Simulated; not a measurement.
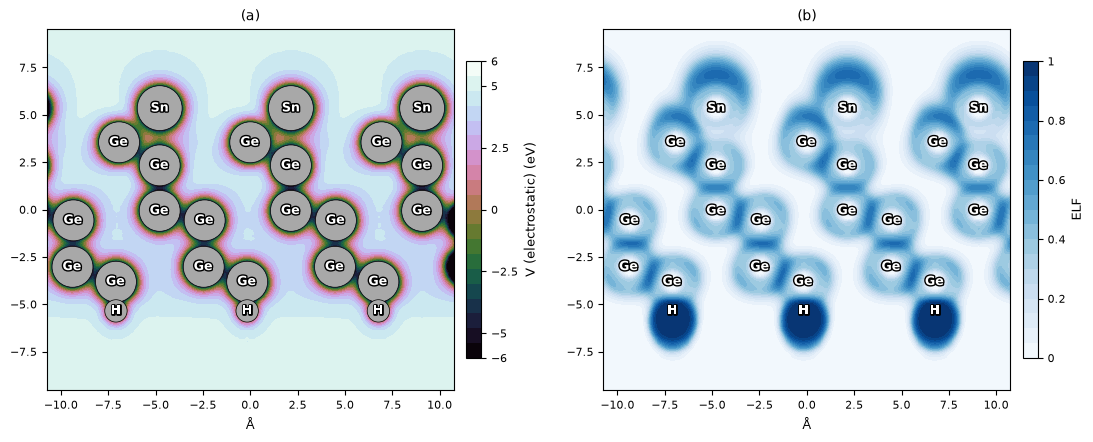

Figure. SnGe$_{18}$H$_{3}$ (slab). (a) electrostatic potential energy of an electron; (b) electron localisation function on the (11̄0) plane of the calculation cell, a cut from vacuum to vacuum. Grey discs cover the atomic cores in the potential map.

Computed without spin polarisation.

Theory: DFT PBEsol, scalar-relativistic, plane waves, PAW.

In a PAW calculation such maps are meaningful between the atoms, not at the nuclei.

Q: What do the fields say about this system?

A: The plane passes through Ge, H and Sn nuclei.
Ge–H (1.54 Å): the ELF climbs to about 1 towards the hydrogen.
Ge–Ge (2.40 Å): the ELF peaks at about 0.70 between the atoms.
Sn–Ge (2.80 Å): the ELF peaks at about 0.65 between the atoms.
Ge–Ge (2.47 Å): the ELF peaks at about 0.70 between the atoms.
Sn–Ge (3.02 Å): the ELF is about 0.20 at the midpoint; no shared electron pair shows on this line.
Outside the cores the potential energy rises away from the atoms and is highest in the vacuum; its zero is arbitrary.

Q: Does the calculation give a band gap?

A: It is gapless in this calculation (a metal or semimetal).

Timing: the PBEsol relaxation behind this (66 atoms in its input) took 7.8 min on 16 threads of AMD EPYC 7R43 (Zen 3), with a peak memory of 28 GiB. Command: `dft run input.yaml --threads 16 --pin off --max-ram 40960MiB --backend cpu --events-out ev --progress --plain --runs-dir out`. The host was shared, and the program was a development build.
